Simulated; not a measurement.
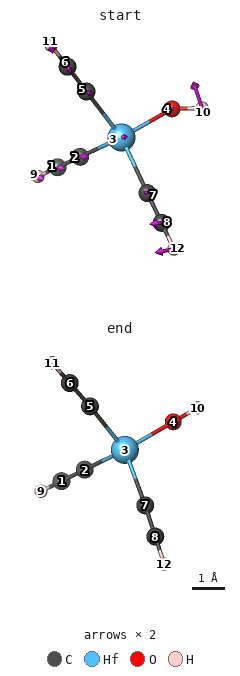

The structure of C6H4HfO before (top) and after (bottom) a relaxation, at one scale. The purple arrows give the displacements, magnified 2 times.

A ball-and-stick model, seen from a free direction.

The start comes from GFN2-xTB.

Theory: RKS PBE0-D4/def2-TZVP. Set-up: force threshold 0.005 eV/Å; at most 150 steps.

Describe what moved and what it gained.

Answer. After 12 accepted moves (14 points after the start) the energy has fallen by 18.3 kJ/mol. Largest force component: 1.4 eV/Å at the start, 0.00036 eV/Å at the end. The line search rejected the trial steps at points 5, 8 of the run, counted from 0. The forces were under the threshold at step 11 (counted from 0), but the run went on from there. The atom that moves furthest after the best rigid fit is H10 (0.64 Å). By element the largest moves are H 0.64 Å, C 0.20 Å, Hf 0.11 Å, O 0.05 Å. Among the contacts that change: Hf3–O4 1.956 → 1.888 Å, Hf3–C7 2.246 → 2.183 Å, C2–Hf3 2.240 → 2.183 Å, C1–H9 1.057 → 1.067 Å. Bond angles that change, for instance: Hf3–O4–H10 139.8° → 180.0°, O4–Hf3–C7 104.1° → 109.0°, C2–Hf3–C7 112.9° → 109.9°.

Cost: the PBE0-D4/def2-TZVP relaxation behind this (12 atoms in its input) needed 1.8 min of wall time on 4 threads of Arm Neoverse V2. Launch command: `dft run in.yaml --threads 4 --pin off --events-out ev --progress --plain --max-ram 11315MiB`. The host was shared, and the program was a development build.
